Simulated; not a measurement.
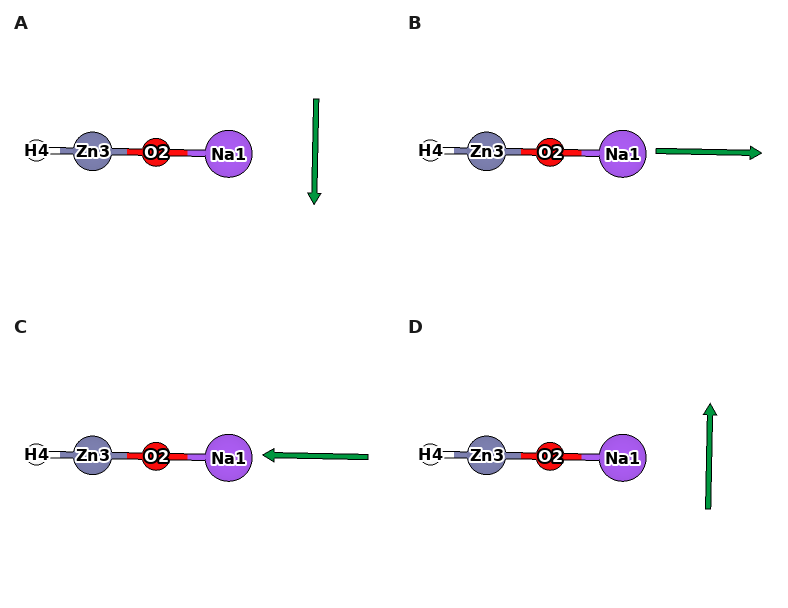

The same molecule four times, each with an arrow. Computed geometry: PBE0-D4/def2-TZVP optimisation. No frequency run is at hand to confirm it as a minimum. Properties computed with RKS PBE0-D4/def2-TZVP.

Which arrow points along the dipole moment, from the negative to the positive end?

Answer. B. The dipole moment is 8.13 D; it points from the side of H4 to the side of Na1 (the outermost atoms at the two ends).

Timing: the PBE0-D4/def2-TZVP run behind this (4 atoms in its input) took 21 s on 2 threads of Arm Neoverse V2. The host was shared, so the time is rough. The program was a development build.
